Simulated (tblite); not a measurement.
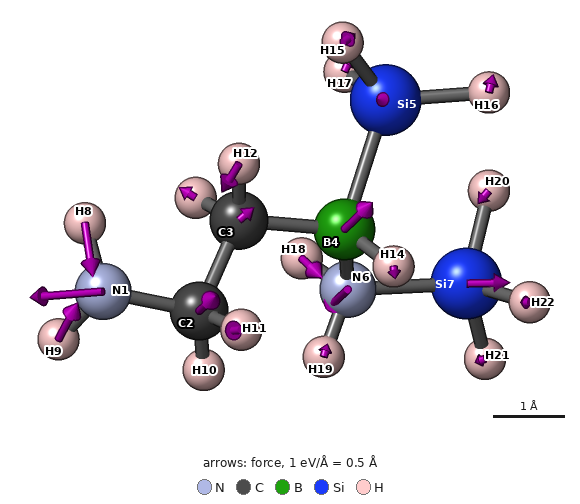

Starting geometry of C₂H₁₅BN₂Si₂ with the computed forces as purple arrows. The picture is a ball-and-stick view, seen at a tilt.

The calculation used GFN2-xTB geometry optimisation, gas phase (tblite 0.8.0). 

Q: What follows when this structure is relaxed?

A: It isn't relaxed: the largest force vector, on an N atom, is 2.55 eV/Å. The final displacements follow the starting forces only in part (cosine between the two patterns 0.35). The atom that moves furthest after the best rigid fit is an H atom (1.37 Å). By element the largest moves are H 1.37 Å, N 0.47 Å, Si 0.32 Å, B 0.28 Å, C 0.20 Å. Among the contacts that change: Si–Si 3.247 → 3.720 Å, B–Si 2.676 → 3.002 Å, B–N 1.548 → 1.689 Å, H–N 1.067 → 1.016 Å. Bond angles that change, for instance: B–N–Si 106.7° → 119.2°, B–Si–H 105.8° → 116.9°, H–Si–H 112.3° → 101.7°. Among other motions, groups turn about C–N by about 65°. After 153 geometry steps the energy has fallen by 103.6 kJ/mol.

Cost: the GFN2-xTB geometry optimisation behind this (22 atoms in its input) needed 4.1 s of wall time on one thread of Intel Xeon at 2.5 GHz, with a peak memory of 0.18 GiB. The host was shared with other jobs.
